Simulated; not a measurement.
# Si(111) with OH on 75 % of the top atoms and H on the rest: bands and core levels

What would XPS and angle-resolved spectra of Si(111) with OH on 75 % of the top atoms and H on the rest look like?

Main program and level: unnamed code; DFT, PBE, plane-wave PAW, scalar-relativistic; PAW set soft_1.

### Step 1. The starting structure

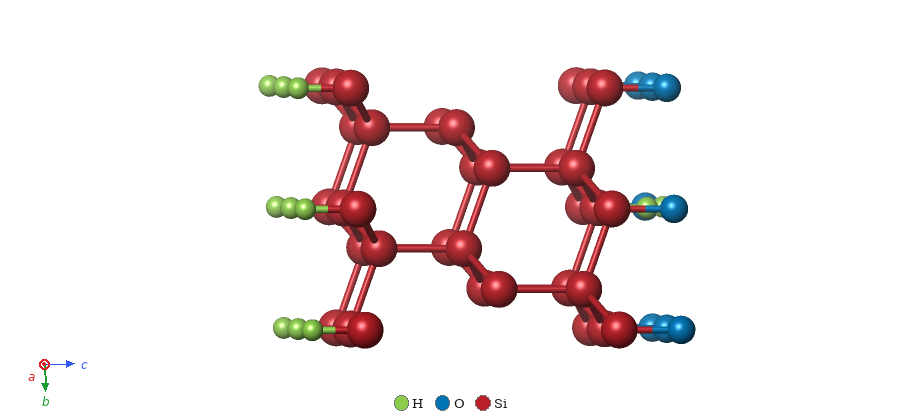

Start, viewed from the side, with the c axis across the page; hydrogen green, oxygen blue, silicon red. Some periodic images of atoms are drawn too.

The cell holds 35 atoms: 8 H, 3 O and 24 Si. Its edges and angles: a = 7.679 Å, b = 7.679 Å, c = 24.634 Å, α = 90.0°, β = 90.0°, γ = 60.0°. It derives from Si. How the cell was made: terminated face; group: OH; share of top atoms: 0.75; rest: H; oxygen in back bonds: 0; lower face: H. Regions: ad, 7 atoms (3 O and 4 H); L1, 4 atoms (4 Si); L2, 4 atoms (4 Si); L3, 4 atoms (4 Si); mid, 4 atoms (4 Si); rest, 12 atoms (8 Si and 4 H). Vacuum lies along c.

### Step 2. Relaxation

The cut or typed positions aren't at rest, and spectra shift with geometry, so the relaxation comes first. 12 atoms are held to stand for the bulk. A dipole correction cancels the field between unlike faces.

input.yaml

```yaml
crystal:
  lattice:
    - [7.6791796437, 0.0, 0.0]
    - [3.8395898218, 6.6503646517, 0.0]
    - [0.0, 0.0, 24.6337769138]
  atoms:
    - { symbol: H, position: [0.114595574, 0.0, 0.715837323] }
    - { symbol: H, position: [0.614595574, 0.0, 0.715837323] }
    - { symbol: H, position: [0.114595574, 0.5, 0.715837323] }
    - { symbol: O, position: [0.0, 0.0, 0.699599455] }
    - { symbol: O, position: [0.5, 0.0, 0.699599455] }
    - { symbol: O, position: [0.0, 0.5, 0.699599455] }
    - { symbol: H, position: [0.5, 0.5, 0.685391322] }
    - { symbol: Si, position: [0.0, 0.0, 0.629776626] }
    - { symbol: Si, position: [0.5, 0.0, 0.629776626] }
    - { symbol: Si, position: [0.0, 0.5, 0.629776626] }
    - { symbol: Si, position: [0.5, 0.5, 0.629776626] }
    - { symbol: Si, position: [0.833333333, 0.333333333, 0.597960434] }
    - { symbol: Si, position: [0.333333333, 0.333333333, 0.597960434] }
    - { symbol: Si, position: [0.833333333, 0.833333333, 0.597960434] }
    - { symbol: Si, position: [0.333333333, 0.833333333, 0.597960434] }
    - { symbol: Si, position: [0.833333333, 0.333333333, 0.502511856] }
    - { symbol: Si, position: [0.333333333, 0.333333333, 0.502511856] }
    - { symbol: Si, position: [0.833333333, 0.833333333, 0.502511856] }
    - { symbol: Si, position: [0.333333333, 0.833333333, 0.502511856] }
    - { symbol: Si, position: [0.166666667, 0.166666667, 0.470695663] }
    - { symbol: Si, position: [0.666666667, 0.166666667, 0.470695663] }
    - { symbol: Si, position: [0.166666667, 0.666666667, 0.470695663] }
    - { symbol: Si, position: [0.666666667, 0.666666667, 0.470695663] }
    - { symbol: Si, position: [0.166666667, 0.166666667, 0.375247085] }
    - { symbol: Si, position: [0.666666667, 0.166666667, 0.375247085] }
    - { symbol: Si, position: [0.166666667, 0.666666667, 0.375247085] }
    - { symbol: Si, position: [0.666666667, 0.666666667, 0.375247085] }
    - { symbol: Si, position: [0.0, 0.0, 0.343430893] }
    - { symbol: Si, position: [0.5, 0.0, 0.343430893] }
    - { symbol: Si, position: [0.0, 0.5, 0.343430893] }
    - { symbol: Si, position: [0.5, 0.5, 0.343430893] }
    - { symbol: H, position: [0.0, 0.0, 0.284162677] }
    - { symbol: H, position: [0.5, 0.0, 0.284162677] }
    - { symbol: H, position: [0.0, 0.5, 0.284162677] }
    - { symbol: H, position: [0.5, 0.5, 0.284162677] }
kpoints:
  mp_grid: { grid: [3, 3, 1] }
scf:
  occupations: { method: fermi_dirac, width: 0.02 }
  n_extra_bands: 25
hamiltonian:
  xc: pbe
  pseudopotentials: { kind: paw, paw: { folder: soft_1 } }
output:
  forces: true
  write_potential: true
  volumetric_format: []
efield:
  axis: 3
  dipole_correction: true
relax:
  f_tol: 0.03
  max_steps: 70
  constraints: [{ sites: [23, 24, 25, 26, 27, 28, 29, 30, 31, 32, 33, 34] }]
```

Launch:

```sh
dft run input.yaml --threads 4 --pin off --max-ram 11264MiB --backend cpu --events-out ev --progress --plain --runs-dir out
```

Numbers of over 12 decimals in the logs are rounded to 6 here.

Log:

```text
scf.n_extra_bands = 25 over 61 filled bands (N_el = 122.0): the run solves 86 bands
Engine: dft, x86_64-unknown-linux-gnu
Pseudopotentials: kind: paw
Pseudopotential: H, paw, valence charge 1, recommended cutoff 420 eV (normal), soft_1/H.paw
Pseudopotential: O, paw, valence charge 6, recommended cutoff 420 eV (normal), soft_1/O.paw
Pseudopotential: Si, paw, valence charge 4, recommended cutoff 420 eV (normal), soft_1/Si.paw
Functional definition: PBE
  parameter kappa = 0.804
  parameter beta = 0.066725
  exchange = pbe_x(kappa = kappa, mu = beta*pi^2/3)
  correlation = pbe_c(beta = beta)
Crystal: 35 atoms, lattice volume = 1258.031 Å³
Basis set: ecut = 420 eV, 24545 PW (Γ), exchange–correlation on 108×108×360 points (8 copies of the dense FFT grid, shifted against one another)
Bands: 86, of which v1, the nominal top of the filled ones, is band 61 counted from 1 (60 counted from 0)
Symmetry: 1 space group operations
Space group: P1 (ITA 1), of the structure as read, at distance tolerance 1.1e-4 Å
k-points: 5 of 9 (time reversal used)
Non-local potential: H, projectors of the file, l = 0: 2, l = 1: 1
Non-local potential: O, projectors of the file, l = 0: 2, l = 1: 2, l = 2: 1
Non-local potential: Si, projectors of the file, l = 0: 2, l = 1: 2, l = 2: 1
PAW form: soft (Blöchl's): semilocal exchange-correlation on the pseudo side does not see the compensation charge
PAW one-centre angular grid: H, 110 points (default); XC on 64 Gauss nodes
PAW one-centre angular grid: O, 110 points (default); XC on 64 Gauss nodes
PAW one-centre angular grid: Si, 110 points (default); XC on 64 Gauss nodes
Initial density: superposition of atomic densities (neutral atoms: chi_scale 0, normalization atom)
Initial wavefunctions: pseudopotential atomic-orbital guess
Functional: x = pbe(κ = 0.804, μ = 0.219515), c = pbe(β = 0.066725)
SCF iter   1: F=—  HF=-17097.837770 eV  |F-HF|=—  |Δ(HF+E_count)|=         —  Δρ=5.13e-2  dr2=3.14e1  ethr=3.10e-3  p=0.000 e·Å  D=2.28e-7 V/Å  ΔV_dip=-0.00 eV  dr2_dipole=7.26e-2  V_vac-E_F(+/−)=6.29/6.29 eV  ⟨swp⟩=9.8  Hψ=2714  notcnv=0  defer=30
efield: sawtooth ramp at fractional position 0.9500 (placed from the atoms, in the widest stretch of the axis that holds none; the zero of the levels goes with the place), width 0.1000; the density the first Hamiltonian is built on has a dipole p = 0.000 e·Å; the dipole correction subtracts the counter field D = 2.28e-7 V/Å, which shifts the + side's vacuum level by -0.00 eV against the − side's; the planar-averaged density in the ramp window peaks in size at 1.4e-6 e/Å³
preconditioner: auto → Resta (q_TF=auto, 1.849 Å⁻¹)  ε∞=2.7  [insulator: Δε(μ)=1.337 eV  Ē_g=8.551 eV  σ=0.020 eV  W_gap=1.00  n_scr=134 (ndim 8)  ℏωp=11.3 eV  f_vac=0.476  D(μ)=0.00/eV (n_scr^D=0)  ε∞_Penn≈2.7  vacuum switching on, ρ_ref=5.3e-3 e/Å³]
SCF iter   2: F=—  HF=-17090.637384 eV  |F-HF|=—  |Δ(HF+E_count)|=    7.20e0  Δρ=2.58e-2  dr2=6.81e0  ethr=3.10e-3  p=-0.184 e·Å  D=-2.65e-2 V/Å  ΔV_dip=0.65 eV  dr2_dipole=1.87e-1  V_vac-E_F(+/−)=6.07/5.42 eV  ⟨swp⟩=4.0  Hψ=1161  notcnv=0  defer=91
SCF iter   3: F=—  HF=-17089.481177 eV  |F-HF|=—  |Δ(HF+E_count)|=    1.16e0  Δρ=1.11e-2  dr2=2.06e0  ethr=3.10e-3  p=0.131 e·Å  D=1.89e-2 V/Å  ΔV_dip=-0.47 eV  dr2_dipole=2.19e-1  V_vac-E_F(+/−)=4.65/5.12 eV  ⟨swp⟩=3.0  Hψ=874  notcnv=0  defer=85
SCF iter   4: F=—  HF=-17089.167556 eV  |F-HF|=—  |Δ(HF+E_count)|=   3.14e-1  Δρ=2.32e-3  dr2=6.42e-1  ethr=1.69e-3  p=-0.262 e·Å  D=-3.77e-2 V/Å  ΔV_dip=0.93 eV  dr2_dipole=3.00e-1  V_vac-E_F(+/−)=4.81/3.88 eV  ⟨swp⟩=3.8  Hψ=908  notcnv=0  defer=86
SCF iter   5: F=—  HF=-17089.078814 eV  |F-HF|=—  |Δ(HF+E_count)|=   8.87e-2  Δρ=1.35e-3  dr2=2.41e-2  ethr=5.26e-4  p=-0.037 e·Å  D=-5.29e-3 V/Å  ΔV_dip=0.13 eV  dr2_dipole=8.08e-4  V_vac-E_F(+/−)=4.38/4.25 eV  ⟨swp⟩=4.2  Hψ=648  notcnv=0  defer=84
SCF iter   6: F=—  HF=-17089.088692 eV  |F-HF|=—  |Δ(HF+E_count)|=   9.88e-3  Δρ=5.25e-4  dr2=5.17e-3  ethr=1.98e-5  p=-0.051 e·Å  D=-7.31e-3 V/Å  ΔV_dip=0.18 eV  dr2_dipole=1.47e-5  V_vac-E_F(+/−)=4.30/4.12 eV  ⟨swp⟩=4.0  Hψ=709  notcnv=0  defer=80
SCF iter   7: F=—  HF=-17089.090767 eV  |F-HF|=—  |Δ(HF+E_count)|=   2.07e-3  Δρ=1.58e-4  dr2=5.17e-4  ethr=4.24e-6  p=-0.045 e·Å  D=-6.50e-3 V/Å  ΔV_dip=0.16 eV  dr2_dipole=6.26e-5  V_vac-E_F(+/−)=4.27/4.11 eV  ⟨swp⟩=2.4  Hψ=722  notcnv=0  defer=80
SCF iter   8: F=—  HF=-17089.090873 eV  |F-HF|=—  |Δ(HF+E_count)|=   1.07e-4  Δρ=4.57e-5  dr2=3.87e-5  ethr=4.24e-7  p=-0.049 e·Å  D=-7.03e-3 V/Å  ΔV_dip=0.17 eV  dr2_dipole=8.46e-7  V_vac-E_F(+/−)=4.27/4.09 eV  ⟨swp⟩=2.0  Hψ=618  notcnv=0  defer=80
SCF iter   9: F=-17089.090890 eV  HF=-17089.090890 eV  |F-HF|=2.31e-7  |Δ(HF+E_count)|=   1.71e-5  Δρ=1.51e-5  dr2=3.18e-6  ethr=1.84e-8  p=-0.049 e·Å  D=-6.98e-3 V/Å  ΔV_dip=0.17 eV  dr2_dipole=1.59e-7  V_vac-E_F(+/−)=4.26/4.09 eV  ⟨swp⟩=14.0  Hψ=4280  notcnv=0
SCF 1 converged in 9 iterations: F = -17089.090890 eV  dr2 = 3.18e-6
  greatest PAW one-centre occupation: 0.864 electrons in one spin orbital (limit 2), on the O atom at site 5 (counted from 0), in its partial waves of l = 0
relax step   1: F+E_penalty+E_count = -17089.09089007 eV  Δ(F+E_penalty+E_count) = +0.000e0 eV  max|allowed force component| = 2.885e0 eV/Å  Δτ_max = 0.0000 Å  (9 SCF iters, dr2 threshold 2.25e-5 eV, accepted)
Initial density: handed on by an earlier stage of this run
Initial wavefunctions: those handed on with the density
iter 1 solved again at ethr=3.70e-4 eV; its pass at ethr=3.10e-3 eV (dr2=4.51e-1 eV) is discarded
SCF iter   1: F=—  HF=-17089.363403 eV  |F-HF|=—  |Δ(HF+E_count)|=         —  Δρ=8.46e-3  dr2=4.55e-1  ethr=3.70e-4  p=-0.049 e·Å  D=-6.98e-3 V/Å  ΔV_dip=0.17 eV  dr2_dipole=2.05e-3  V_vac-E_F(+/−)=4.25/4.08 eV  ⟨swp⟩=2.0  Hψ=1965  notcnv=0  defer=80
efield: sawtooth ramp at fractional position 0.9500 (handed on by an earlier solve), width 0.1000; the density the first Hamiltonian is built on has a dipole p = -0.049 e·Å; the dipole correction subtracts the counter field D = -6.98e-3 V/Å, which shifts the + side's vacuum level by +0.17 eV against the − side's; the planar-averaged density in the ramp window peaks in size at 2.6e-6 e/Å³
preconditioner: auto → Resta (q_TF=auto, 1.849 Å⁻¹)  ε∞=3.0  [insulator: Δε(μ)=0.984 eV  Ē_g=8.017 eV  σ=0.020 eV  W_gap=1.00  n_scr=134 (ndim 8)  ℏωp=11.3 eV  f_vac=0.503  D(μ)=0.00/eV (n_scr^D=0)  ε∞_Penn≈3.0  vacuum switching on, ρ_ref=4.7e-3 e/Å³]
[...]
SCF iter   7: F=-17089.397631 eV  HF=-17089.397631 eV  |F-HF|=3.17e-8  |Δ(HF+E_count)|=   2.26e-8  Δρ=1.22e-6  dr2=1.52e-8  ethr=8.20e-11  p=0.035 e·Å  D=4.99e-3 V/Å  ΔV_dip=-0.12 eV  dr2_dipole=1.02e-10  V_vac-E_F(+/−)=3.94/4.06 eV  ⟨swp⟩=11.0  Hψ=3149  notcnv=0
SCF 12 converged in 7 iterations: F = -17089.397631 eV  dr2 = 1.52e-8
  greatest PAW one-centre occupation: 0.864 electrons in one spin orbital (limit 2), on the O atom at site 4 (counted from 0), in its partial waves of l = 0
relax step  12: F+E_penalty+E_count = -17089.39763056 eV  Δ(F+E_penalty+E_count) = -9.490e-5 eV  max|allowed force component| = 1.626e-2 eV/Å  Δτ_max = 0.0334 Å  (7 SCF iters, accepted)
NSCF: frozen V_eff on 5 k-points
the band table was solved once a step of the walk had ended and its energy, with any forces and stress, was formed, with the checks that follow a solve (3036 applications of the Hamiltonian). They found nothing against the state; the energy, forces and stress were not computed again (output.eigenvalues in the input reference)
WARN: The output density's exchange-correlation potential varies sharply where the density is thin. Do not read a vacuum level from v_tot or v_xc, or from such a field of the output density. On a cell that repeats whose density bears no net charge and no dipole along the vacuum's axis use v_es (v_loc + v_h of the components); under efield.dipole_correction with no amplitude use v_es + v_field, which holds any externa [...]
SCF converged after 7 iterations
Free energy (F): -17089.397631 eV
Harris-Foulkes:  -17089.397631 eV  (|F-HF|=3.17e-8)
Internal energy: -17089.397631 eV  (E = F + TS)
E sigma→0 (E₀):  -17089.397631 eV
Fermi energy:    0.391448 eV
Dipole field:    D = 0.004985 V/Å  (p = 0.034655 e·Å, saw-weighted, corrected)
Work function:   Φ+ = 3.9410 eV   Φ− = 4.0638 eV
Levels:          The Fermi level and band energies are counted from a zero that moves with the ramp; work functions are not
--- Per-component energies (eV) ---
  E_band       = -727.592497
  E_kinetic    = 1592.007511
  E_local      = -33918.743667  (includes V_loc(G=0)·N_el)
  E_nonlocal   = 709.588433
  E_hartree    = 16286.439432
  E_xc         = -1636.894432
  E_vxc        = -1506.006954  (∫ρ·V_xc dr)
  E_paw        = -12773.069993  (= ΣΔE_a)
  E_vpaw       = -177.021821  (= ΣTr[D̂ρ^β])
  E_aug_tail   = -0.004764  (compensation charges beyond the density's cutoff)
  E_efield     = 0.000086  (sawtooth field / dipole correction)
  E_vefield    = -0.289475  (∫n·V_field dr)
  E_ewald      = 12651.279764
  E_smearing   = -0.000000  (= −TS)
  E_closure    = 0.000000  (closes the sum)
  Σ components = -17089.397631   (vs F -17089.397631, Δ=0.00e0)
--- Forces (eV/Å), atoms counted from 1 ---
  atom   1  H      0.00158248    -0.00052911     0.00092921
  atom   2  H      0.00600926     0.00136838     0.00525501
  atom   3  H     -0.01102687    -0.00834447    -0.01196576
  atom   4  O      0.00020189     0.00317955     0.00080820
  atom   5  O     -0.00670867    -0.00293355     0.00603968
  atom   6  O      0.00983687     0.00588250     0.01626191
  atom   7  H     -0.00118061    -0.00029685     0.00154597
  atom   8  Si    -0.00244912    -0.00640174    -0.00030339
  atom   9  Si     0.00044895     0.00272685    -0.01283964
  atom  10  Si     0.00182022     0.00752865    -0.00525039
  atom  11  Si     0.00142570    -0.00077961    -0.00024295
  atom  12  Si     0.00083814     0.00060554     0.00565812
  atom  13  Si    -0.00127008    -0.00287735    -0.00098481
  atom  14  Si    -0.00039941    -0.00131931     0.00096186
  atom  15  Si     0.00078885     0.00301934    -0.00660072
  atom  16  Si     0.00081333    -0.00145150    -0.00188319
  atom  17  Si    -0.00059278     0.00068883     0.00156695
  atom  18  Si    -0.00197377     0.00184580    -0.00363836
  atom  19  Si     0.00151363    -0.00007839     0.00496121
  atom  20  Si     0.00069837     0.00019903    -0.00107658
  atom  21  Si    -0.00056728    -0.00108543     0.00030303
  atom  22  Si    -0.00036810    -0.00037067     0.00024755
  atom  23  Si     0.00013959     0.00117598    -0.00011070
  atom  24  Si    -0.01206050    -0.01137387    -0.06957418
  atom  25  Si     0.01441467     0.01418095    -0.08956971
  atom  26  Si     0.02981971     0.00699034    -0.08379636
  atom  27  Si    -0.03252648    -0.01215204    -0.06502165
  atom  28  Si    -0.00313221    -0.00140551     0.84183917
  atom  29  Si     0.00229587     0.00098450     0.85947964
  atom  30  Si     0.00135605     0.00011130     0.86670845
  atom  31  Si    -0.00028641     0.00109791     0.82754064
  atom  32  H     -0.00006156    -0.00013041    -0.77285230
  atom  33  H      0.00092565    -0.00079558    -0.77059894
  atom  34  H      0.00004556     0.00205254    -0.76982443
  atom  35  H     -0.00032666    -0.00136561    -0.77397822
  max |Σ_I F_I| component: 5.30e-5 eV/Å
--- Band table (eV; the first three rows and the last of 5) ---
  k-point 0: bands = [... 57 lower, -0.5942, -0.5440, -0.1592, -0.0989, 0.8980, 0.9019, 0.9106, 1.3593, ... 21 higher]
  k-point 1: bands = [... 57 lower, -1.4815, -1.1578, -1.0614, -0.5398, 1.0335, 1.6228, 1.6930, 1.7849, ... 21 higher]
  k-point 2: bands = [... 57 lower, -1.4913, -1.1509, -1.0581, -0.5358, 1.0328, 1.6202, 1.7036, 1.7879, ... 21 higher]
  k-point 4: bands = [... 57 lower, -1.7905, -1.4703, -1.4345, -1.3260, 1.9628, 2.0088, 2.1517, 2.4635, ... 21 higher]
--- Relaxed structure (12 steps of the walk, 11 accepted, 0 SCFs on fresh bases) ---
  F+E_penalty+E_count = -17089.39763056 eV   max|allowed force component| = 1.626e-2 eV/Å
  atoms:
    - { symbol: H, position: [0.035912, 0.048921, 0.720282] }
    - { symbol: H, position: [0.601724, 0.012101, 0.717007] }
    - { symbol: H, position: [0.028230, 0.581597, 0.717979] }
    - { symbol: O, position: [-0.021711, -0.017609, 0.699466] }
    - { symbol: O, position: [0.498666, -0.00706874, 0.699806] }
    - { symbol: O, position: [-0.00858944, 0.492766, 0.699553] }
    - { symbol: H, position: [0.498304, 0.496964, 0.691935] }
    - { symbol: Si, position: [-0.00448577, -0.0037943, 0.631147] }
    - { symbol: Si, position: [0.500283, -0.00146729, 0.631548] }
    - { symbol: Si, position: [-0.000746317, 0.497893, 0.631318] }
    - { symbol: Si, position: [0.498672, 0.498818, 0.630896] }
    - { symbol: Si, position: [0.832642, 0.331076, 0.599989] }
    - { symbol: Si, position: [0.332719, 0.331816, 0.599189] }
    - { symbol: Si, position: [0.831523, 0.829809, 0.598129] }
    - { symbol: Si, position: [0.331267, 0.833356, 0.600513] }
    - { symbol: Si, position: [0.833990, 0.332883, 0.503816] }
    - { symbol: Si, position: [0.333302, 0.333181, 0.503354] }
    - { symbol: Si, position: [0.833545, 0.832933, 0.502508] }
    - { symbol: Si, position: [0.332795, 0.834317, 0.504133] }
    - { symbol: Si, position: [0.166722, 0.166692, 0.471088] }
    - { symbol: Si, position: [0.666641, 0.167143, 0.471002] }
    - { symbol: Si, position: [0.167627, 0.666565, 0.471032] }
    - { symbol: Si, position: [0.665995, 0.666301, 0.471139] }
    - { symbol: Si, position: [0.166666667, 0.166667, 0.375247] }
    - { symbol: Si, position: [0.666667, 0.166667, 0.375247] }
    - { symbol: Si, position: [0.166667, 0.666667, 0.375247] }
    - { symbol: Si, position: [0.666667, 0.666667, 0.375247] }
    - { symbol: Si, position: [0.0, 0.0, 0.343431] }
    - { symbol: Si, position: [0.500000, 0.0, 0.343431] }
    - { symbol: Si, position: [-2.7755575615628914e-17, 0.500000, 0.343431] }
    - { symbol: Si, position: [0.500000, 0.500000, 0.343431] }
    - { symbol: H, position: [0.0, 0.0, 0.284162677] }
    - { symbol: H, position: [0.500000, 0.0, 0.284162677] }
    - { symbol: H, position: [-2.7755575615628914e-17, 0.500000, 0.284162677] }
    - { symbol: H, position: [0.500000, 0.500000, 0.284162677] }
```

Wall time 3.9 min (4 threads of Intel Xeon at 2.70GHz, shared host); peak memory 2.4 GiB; 14 min of CPU time.

Relaxation path:

| step | energy less that of the first step (eV) | largest force component (eV/Å) |
| --- | --- | --- |
| 1 | 0.0000 | 2.8845 |
| 2 | -0.1738 | 1.5995 |
| 3 | -0.2569 | 0.7555 |
| 4 | -0.2983 | 0.1109 |
| 5 | -0.3025 | 0.0618 |
| 6 | -0.3050 | 0.0284 |
| 7 | -0.2993 | 0.5487 |
| 8 | -0.3059 | 0.0526 |
| 9 | -0.3060 | 0.1212 |
| 10 | -0.3064 | 0.0571 |
| 11 | -0.3066 | 0.0055 |
| 12 | -0.3067 | 0.0163 |

Relaxation step 7 was tried and not accepted.

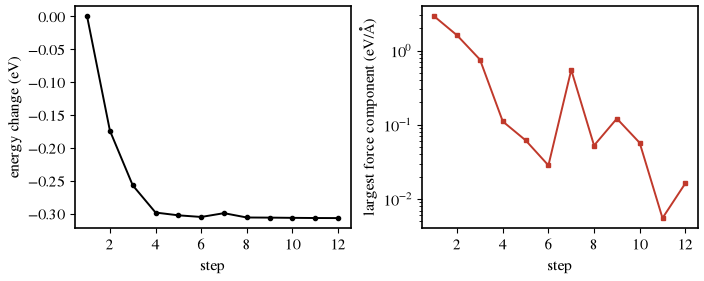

Energy and largest force along the relaxation.

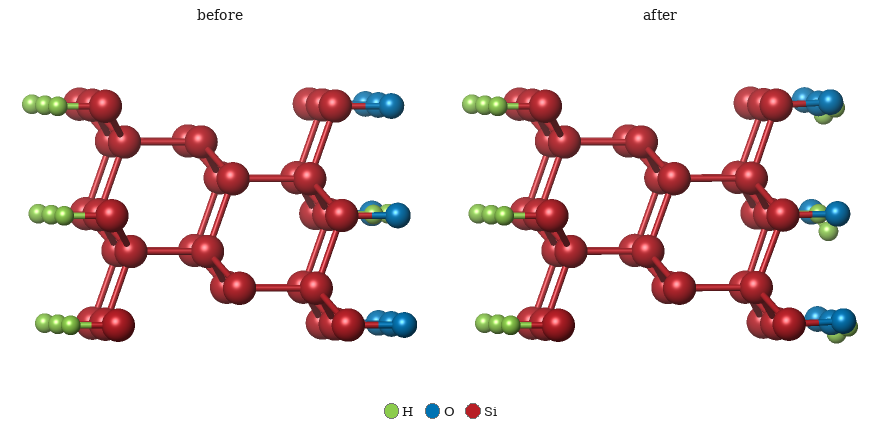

Before and after, at one scale.

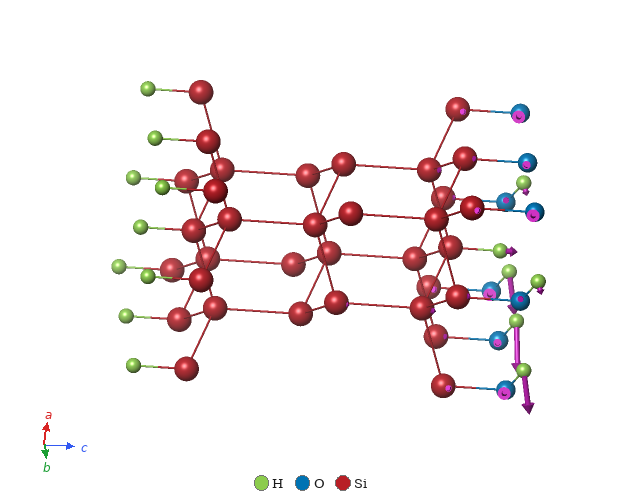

Displacements in the relaxation, exaggerated; the longest in the cell stands for 0.65 Å. Some periodic images of atoms are drawn too.

The atoms that moved most (Å):

| atom | dx | dy | dz | length |
| --- | --- | --- | --- | --- |
| H3 | -0.350 | 0.543 | 0.053 | 0.648 |
| H1 | -0.416 | 0.325 | 0.109 | 0.540 |
| O4 | -0.234 | -0.117 | -0.003 | 0.262 |
| H7 | -0.025 | -0.020 | 0.161 | 0.164 |
| O6 | -0.094 | -0.048 | -0.001 | 0.105 |
| H2 | -0.052 | 0.080 | 0.029 | 0.100 |
| Si15 | -0.016 | 0.000 | 0.063 | 0.065 |
| Si8 | -0.049 | -0.025 | 0.034 | 0.065 |

Numbers from this step:

```yaml
free_energy: -17089.3976 eV
fermi_energy: 0.3914 eV
symmetry_operations: 1
gap_on_the_k_mesh: 0.9969 eV
ionisation_potential_upper_face: 4.431 eV
upper_vacuum_level_less_the_lowest_empty_level_kohn_sham_affinity: 3.434 eV
ionisation_potential_lower_face: 4.554 eV
```

The relaxation ends 8.8 meV an atom lower, with a largest force component of 0.016 eV/Å on the free atoms.

(Continued in part 2 of 3.)

[Logs are printed without paths, hosts, clocks, repeated set-up lines and the standing remarks that a program may print on its own settings, such as how far it seeks lower states.]

[Hosts, paths, dates, database ids (printed as entryN), source tags and the programs' standing remarks are cut or masked in the printed files.]

[Maps of the electrostatic potential energy from the program leave out the sawtooth potential of an applied field or a dipole correction, so their vacuum need not be flat; work functions include it.]
